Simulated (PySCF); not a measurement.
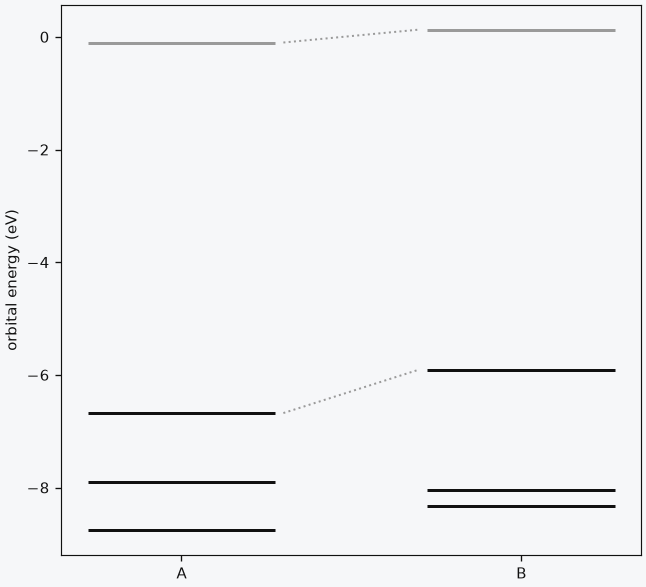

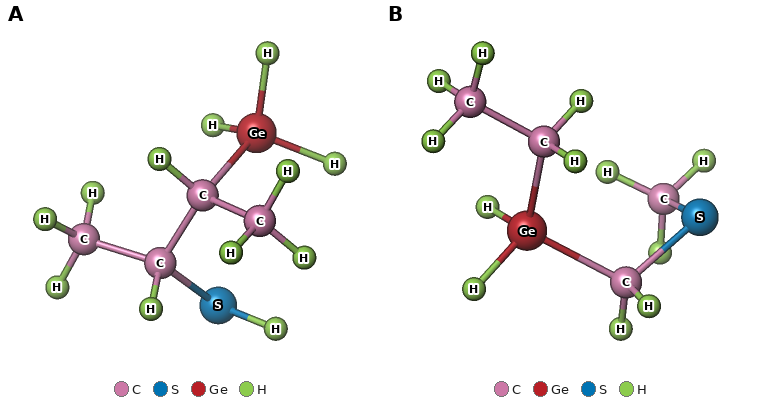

Related molecules: A is C₄H₁₂GeS, SMILES C[C@@H](S)[C@@H](C)[GeH3], singlet; B is C₄H₁₂GeS, SMILES C[CH2][GeH2][CH2]SC, singlet. Frontier orbital energies, B3LYP/def2-SVPD, PySCF 2.14.0, at a GFN2-xTB geometry (no frequency check); drawn are at most three filled levels and, in grey, the LUMO with any level within 0.03 eV of it; dotted lines join the HOMOs and the LUMOs.

What does the change do to the frontier levels?

Answer. From A to B the HOMO rises by 0.77 eV and the LUMO rises by 0.23 eV, so the separation goes from 6.58 to 6.03 eV.

Limits of at least one run: empty levels above zero depend strongly on the basis; one conformer of a flexible molecule; the tight-binding geometry is rougher than a DFT one and adds to the error.

Of two timed runs behind this (TDDFT B3LYP/def2-SVPD; inputs of 18 atoms), the shorter took 95 s of wall time and the longer 98 s, on one thread of Arm Neoverse N1. The hosts were shared, so the times are rough.
